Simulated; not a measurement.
# Calculations on BH5SO

### Relaxation

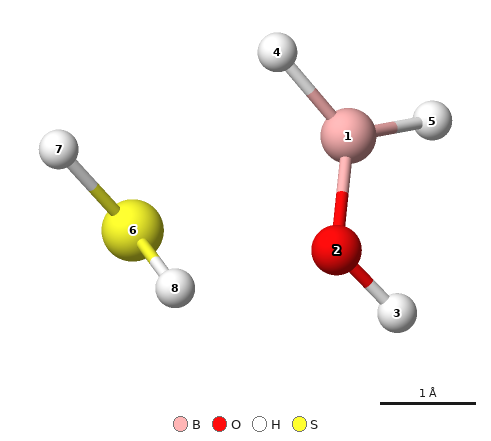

Starting structure of BH5SO. A ball-and-stick model, seen at a tilt.

The run was meant to prepare an end point of a later path (reaction) calculation, from a guessed geometry; whether the relaxed structure still is that end point isn't judged here.

Level of theory: RKS B3LYP-D4/def2-SVP.

Input file:
```yaml
crystal:
  periodic: [false, false, false]
  atoms:
    - { symbol: B, position_ang: [-0.014998, -0.204943, 0.172732] }
    - { symbol: O, position_ang: [-0.259144, -0.626733, 1.466368] }
    - { symbol: H, position_ang: [-1.195975, -0.791961, 1.636852] }
    - { symbol: H, position_ang: [1.137998, -0.010391, -0.114608] }
    - { symbol: H, position_ang: [-0.914882, -0.139688, -0.630514] }
    - { symbol: S, position_ang: [-0.057341, 2.678253, 1.292307] }
    - { symbol: H, position_ang: [1.287739, 2.613151, 1.172341] }
    - { symbol: H, position_ang: [-0.091097, 1.510612, 2.025222] }
basis:
  gaussian: { orbitals: def2-SVP }
hamiltonian:
  xc: b3lyp
  dispersion: d4
relax:
  f_tol: 0.03
  max_steps: 50
output:
  orbitals: {}
```

Command:
```bash
dft run input.yaml --threads 1 --pin off --max-ram 2048MiB --backend cpu --events-out ev --progress --plain --runs-dir out
```

### Predict the outcome.

The energy falls by 1.58 kcal/mol in 10 accepted moves (12 points after the start). Largest force component: 0.78 eV/Å at the start, 0.028 eV/Å at the end. The line search rejected the trial steps at points 2, 9 of the run, counted from 0. H8 moves most after the best rigid fit: 0.56 Å. Largest moves by element: H 0.56 Å, O 0.22 Å, S 0.09 Å, B 0.07 Å. Some distances before and after: B1–O2 1.382 → 1.354 Å, S6–H8 1.379 → 1.352 Å. Cost: 22 s on 1 thread of Intel(R) Xeon(R) Platinum 8488C (Sapphire Rapids), with other jobs on the host, peak memory 0.16 GiB.

Step by step:

| step | E − E(0), kcal/mol | largest force component, eV/Å | note |
| --- | --- | --- | --- |
| 0 | 0.00 | 0.7751 |  |
| 1 | -1.22 | 0.5817 |  |
| 2 | 0.57 | 1.5027 | rejected |
| 3 | -1.42 | 0.0568 |  |
| 4 | -1.45 | 0.0741 |  |
| 5 | -1.50 | 0.0819 |  |
| 6 | -1.52 | 0.1044 |  |
| 7 | -1.54 | 0.1054 |  |
| 8 | -1.56 | 0.0754 |  |
| 9 | -1.54 | 0.1168 | rejected |
| 10 | -1.56 | 0.0459 |  |
| 11 | -1.57 | 0.0532 |  |
| 12 | -1.58 | 0.0282 |  |

Final geometry:

```xyz
8

B    -0.0210   -0.2745    0.1741
O    -0.3128   -0.8190    1.3789
H    -1.2537   -0.9965    1.5003
H     1.1462   -0.0598   -0.0459
H    -0.8800   -0.0920   -0.6582
S    -0.0651    2.7618    1.3186
H     1.2311    2.5846    0.9792
H     0.0477    1.9237    2.3736
```

After the run, drawn alike:

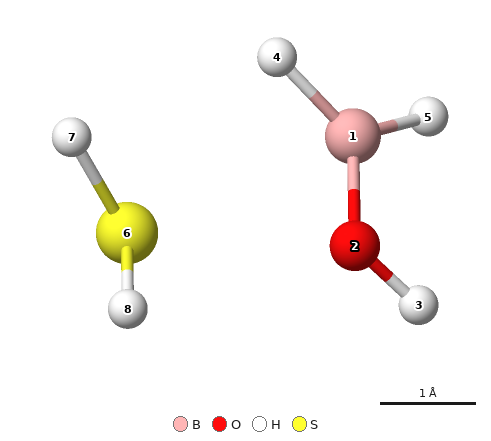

Limits of the set-up: the start holds two separate molecules, 2.2 Å apart at their closest, whose relative position is a soft coordinate.

### Relaxation

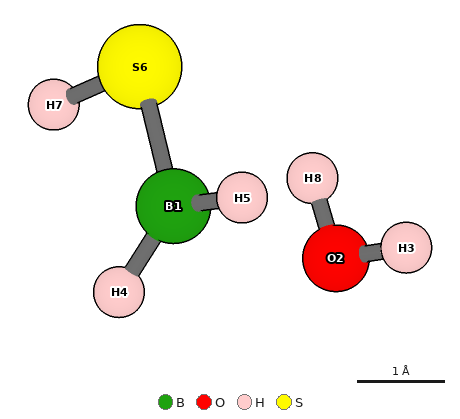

BH5SO, before the relaxation. Style: ball-and-stick. Shown from a free direction.

The run was meant to prepare an end point of a later path (reaction) calculation, from a guessed geometry; whether the relaxed structure still is that end point isn't judged here.

Theory: RKS B3LYP-D4/def2-SVP.

Input
```yaml
crystal:
  periodic: [false, false, false]
  atoms:
    - { symbol: B, position_ang: [0.081698, 0.597512, -0.137878] }
    - { symbol: O, position_ang: [-0.186874, -0.433041, 2.239585] }
    - { symbol: H, position_ang: [-1.079222, -0.803992, 2.211757] }
    - { symbol: H, position_ang: [1.1485, 0.081452, -0.307998] }
    - { symbol: H, position_ang: [-0.965543, 0.135715, -0.511076] }
    - { symbol: S, position_ang: [-0.04018, 2.336797, 0.501055] }
    - { symbol: H, position_ang: [1.281825, 2.580559, 0.675663] }
    - { symbol: H, position_ang: [-0.347903, 0.533298, 2.349593] }
basis:
  gaussian: { orbitals: def2-SVP }
hamiltonian:
  xc: b3lyp
  dispersion: d4
relax:
  f_tol: 0.03
  max_steps: 50
output:
  orbitals: {}
```

Command:
```bash
dft run input.yaml --threads 1 --pin off --max-ram 2048MiB --backend cpu --events-out ev --progress --plain --runs-dir out
```

Question: What does the optimiser find from here?

Answer: After 7 accepted moves (9 points after the start) the energy has fallen by 22.1 kJ/mol. The largest force component goes from 0.81 to 0.017 eV/Å. The line search rejected the trial steps at points 1, 6 of the run, counted from 0. The atom that moves furthest after the best rigid fit is O2 (0.48 Å). Largest moves by element: O 0.48 Å, B 0.39 Å, H 0.37 Å, S 0.05 Å. Some distances before and after: B1–O2 2.605 → 1.738 Å, B1–S6 1.857 → 1.884 Å, B1–H5 1.204 → 1.212 Å, B1–H4 1.197 → 1.205 Å. New bonds form, among them: B1–O2 (2.61 → 1.74 Å). Bond angles that change, for instance: H4–B1–H5 124.5° → 118.3°, H4–B1–S6 120.7° → 116.4°, H5–B1–S6 114.1° → 110.9°.

History of the run:

```json
{"step": "0", "E − E(0), kJ/mol": "0.00", "largest force component, eV/Å": "0.8145", "note": ""}
{"step": "1", "E − E(0), kJ/mol": "1.90", "largest force component, eV/Å": "2.1991", "note": "rejected"}
{"step": "2", "E − E(0), kJ/mol": "-3.92", "largest force component, eV/Å": "0.7799", "note": ""}
{"step": "3", "E − E(0), kJ/mol": "-7.24", "largest force component, eV/Å": "0.6342", "note": ""}
{"step": "4", "E − E(0), kJ/mol": "-13.35", "largest force component, eV/Å": "0.7702", "note": ""}
{"step": "5", "E − E(0), kJ/mol": "-16.99", "largest force component, eV/Å": "1.2238", "note": ""}
{"step": "6", "E − E(0), kJ/mol": "-5.94", "largest force component, eV/Å": "1.1496", "note": "rejected"}
{"step": "7", "E − E(0), kJ/mol": "-21.55", "largest force component, eV/Å": "0.3807", "note": ""}
{"step": "8", "E − E(0), kJ/mol": "-21.94", "largest force component, eV/Å": "0.0750", "note": ""}
{"step": "9", "E − E(0), kJ/mol": "-22.06", "largest force component, eV/Å": "0.0167", "note": ""}
```

The structure at the end:

```xyz
8

B     0.0154    0.4429    0.2179
O    -0.1376   -0.2147    1.8196
H    -0.9732   -0.7058    1.8766
H     1.0707    0.0106   -0.1701
H    -0.9974    0.0512   -0.3199
S    -0.0652    2.2993    0.5310
H     1.2522    2.5296    0.7435
H    -0.2727    0.6151    2.3221
```

The end point in the same view:

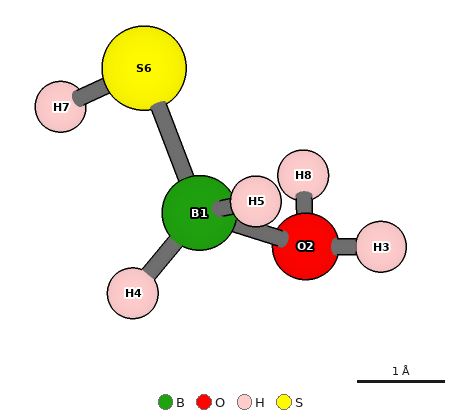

Limits of the set-up: the start holds two separate molecules, 2.5 Å apart at their closest, whose relative position is a soft coordinate.

### Path

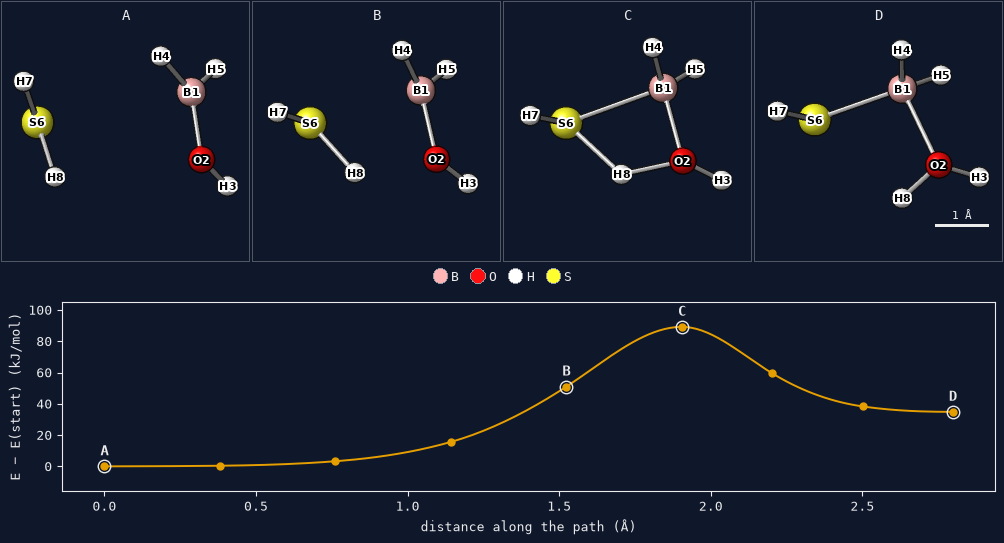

A nudged-elastic-band calculation for BH5SO, made up at the start of BH₃O and H2S. Images are numbered from 0 (start) to 8 (end). Frames A to D are images 0, 4, 5, 8. Style: ball-and-stick. Shown at a tilt.

These are results of RKS B3LYP-D4/def2-SVP, not measurements. Set-up: 7 movable images; climbing image; force threshold 0.05 eV/Å; iteration limit 60; starting path through a guess of the saddle point.

**Describe the mechanism and the energy profile.**

Forward barrier 89.2 kJ/mol, backward barrier 54.3 kJ/mol, with image 5 at the top; the reaction energy is +34.9 kJ/mol. Breaking: S6–H8 (1.35 → 1.58 at the top → 2.47 Å). Forming: B1–S6 (3.25 → 2.10 at the top → 1.88 Å), O2–H8 (2.94 → 1.33 at the top → 0.98 Å). The band converged in 15 iterations, with a climbing image at the top. At the top, the vibrational analysis gives one imaginary mode (1165i cm⁻¹), as a transition state must have.

Limits of the set-up: the start holds two separate molecules, 2.8 Å apart at their closest, whose relative position is a soft coordinate.

The run took 2.7 min on 1 thread of Intel(R) Xeon(R) Platinum 8488C (Sapphire Rapids), with other jobs on the host, peak memory 0.15 GiB.
